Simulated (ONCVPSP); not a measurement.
**Cm: pseudopotential generation**

- system: curium (Cm, Z = 96), core [Xe] 4f14 5d10 5f7, reference valence 6s2 6p6 6d1 (an ion of charge +2), valence charge 11.
- method: ONCV potential, PBE, scalar-relativistic, made with ONCVPSP 4.0.1

## The input
```
# ATOM AND REFERENCE CONFIGURATION
# atsym  z   nc   nv     iexc    psfile
  Cm 96.00   14    3        4      upf
#
#   n    l    f
    1    0    2.00
    2    0    2.00
    2    1    6.00
    3    0    2.00
    3    1    6.00
    3    2   10.00
    4    0    2.00
    4    1    6.00
    4    2   10.00
    4    3   14.00
    5    0    2.00
    5    1    6.00
    5    2   10.00
    5    3    7.00
    6    0    2.00
    6    1    6.00
    6    2    1.00
#
# PSEUDOPOTENTIAL AND OPTIMIZATION
# lmax
    2
#
#   l,   rc,      ep,       ncon, nbas, qcut
    0    1.50    0.00    5    9    5.10
    1    2.45    0.00    4    7    7.10
    2    2.30    0.00    4    9    3.90
#
# LOCAL POTENTIAL
# lloc, lpopt,  rc(5),   dvloc0
    4    5    1.35    4.00
#
# VANDERBILT-KLEINMAN-BYLANDER PROJECTORs
# l, nproj, debl
    0    1    0.50
    1    2    3.00
    2    2    4.00
#
# MODEL CORE CHARGE
# icmod, fcfact, rcfact
    2    0.15    0.65
#
# LOG DERIVATIVE ANALYSIS
# epsh1, epsh2, depsh
   -4.00    5.00    0.02
#
# OUTPUT GRID
# rlmax, drl
    6.00    0.01
#
# TEST CONFIGURATIONS
# ncnf
    4
# nvcnf
#   n    l    f
    4
    6    0    2.00
    6    1    6.00
    6    2    1.00
    7    0    2.00
#
    4
    6    0    2.00
    6    1    6.00
    6    2    1.00
    7    0    1.00
#
    3
    6    0    2.00
    6    1    6.00
    6    2    0.00
#
    4
    6    0    2.00
    6    1    6.00
    6    2    1.00
    7    0    1.50
#
```

Hardware: 1 CPU thread, shared host.

Run as:
```bash
oncvpsp.x < Cm.dat > Cm.out
```

## Log (extracts)
```
ONCVPSP  (Optimized Norm-Conservinng Vanderbilt PSeudopotential)
scalar-relativistic version 4.0.1

#   n    l    f        energy (Ha)
    1    0    2.00    -4.7406581E+03
    2    0    2.00    -9.0160724E+02
    2    1    6.00    -7.3639775E+02
    3    0    2.00    -2.3122918E+02
    3    1    6.00    -1.8587745E+02
    3    2   10.00    -1.4934267E+02
    4    0    2.00    -6.0865317E+01
    4    1    6.00    -4.6092006E+01
    4    2   10.00    -3.2196598E+01
    4    3   14.00    -1.7793733E+01
    5    0    2.00    -1.4266175E+01
    5    1    6.00    -9.6053015E+00
    5    2   10.00    -4.9584478E+00
    5    3    7.00    -7.5912381E-01
    6    0    2.00    -2.5712784E+00
    6    1    6.00    -1.4626905E+00
    6    2    1.00    -5.3375787E-01

Reference configufation results
  iterations    24
  all-electron total energy (Ha)   -3.12249220D+04

Begin loop to  construct optimized pseudo wave functions
and semi-local pseudopoentials for all angular momenta

Calculating optimized projector #   1

 for l=   0

    Fraction of norm inside rc  0.676729
    Optimizing pswf for qcut=   5.09 a_B^-1,  ecut=  12.96 Ha
    Residual kinetic energy error=  1.19D-02 Ha
 ERROR pspot:  first pseudo wave function has node,          program will stop
 ERROR pspot: try changing psp parameters for this l
```

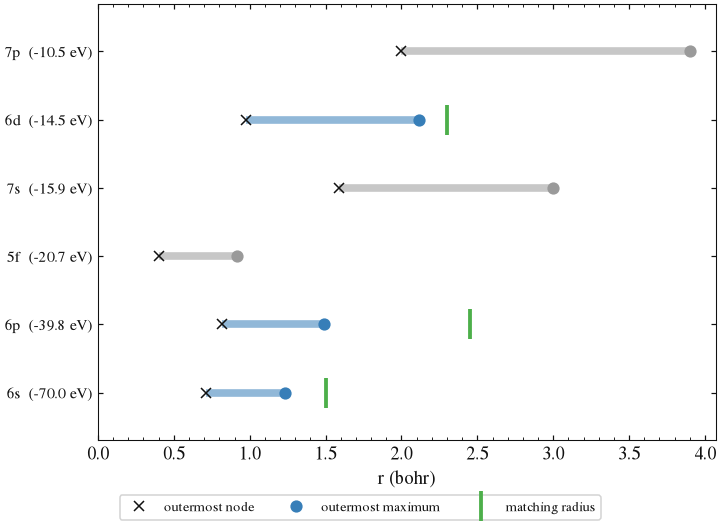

**Figure 1.** Outer shells of the all-electron reference atom: each bar runs from the outermost node (or the nucleus) to the outermost maximum of u(r); the tick is the radius chosen for the pseudo-wave. Shells without a tick have no pseudo-wave of their own. Levels, nodes and maxima are from ld1.x, scalar-relativistic.

- Radii against the shells: 6s: 1.50 bohr, outside the maximum; 6p: 2.45 bohr, outside the maximum; 6d: 2.30 bohr, outside the maximum.

## Outcome

| quantity | value |
| --- | --- |
| outcome | ended with an error |

## Diagnosis

The generator stopped with the message “ERROR pspot: first pseudo wave function has node, program will stop”. In words: the optimised pseudo-wave of the first projector has a node, so the radial equation cannot be inverted for a potential. The open f shell is frozen into the core, so the potential fits one valence alone and carries no f magnetism. It was at work on the s channel when it stopped.

Timing: the ONCVPSP run behind this lasted 0.31 s of wall time on one thread (processor not recorded).
